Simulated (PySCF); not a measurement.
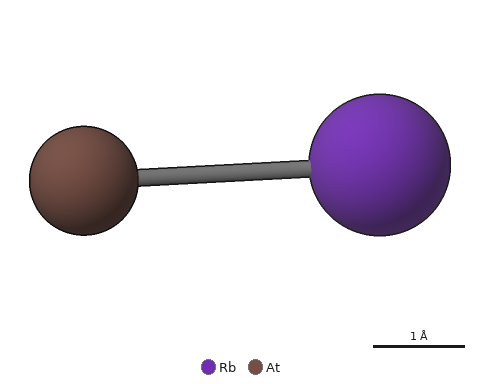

A diatomic species, drawn at its PBE/def2-SVP bond length. Charge 0, singlet. Program: PySCF 2.14.0; Rb def2-SVP with ECP28, At def2-SVP with ECP60; scalar-relativistic core potentials.

Give the equilibrium distance, the harmonic wavenumber and the dissociation energy to ground-configuration atoms with HF/def2-SVP; PBE/def2-SVP; revPBE/def2-SVP.

The species is RbAt.

| level | r_e (Å) | ω_e (cm⁻¹) | D_e (eV) |
| --- | --- | --- | --- |
| HF/def2-SVP | 3.399 | 115 | 2.39 |
| PBE/def2-SVP | 3.325 | 118 | 3.10 |
| revPBE/def2-SVP | 3.355 | 114 | 3.00 |
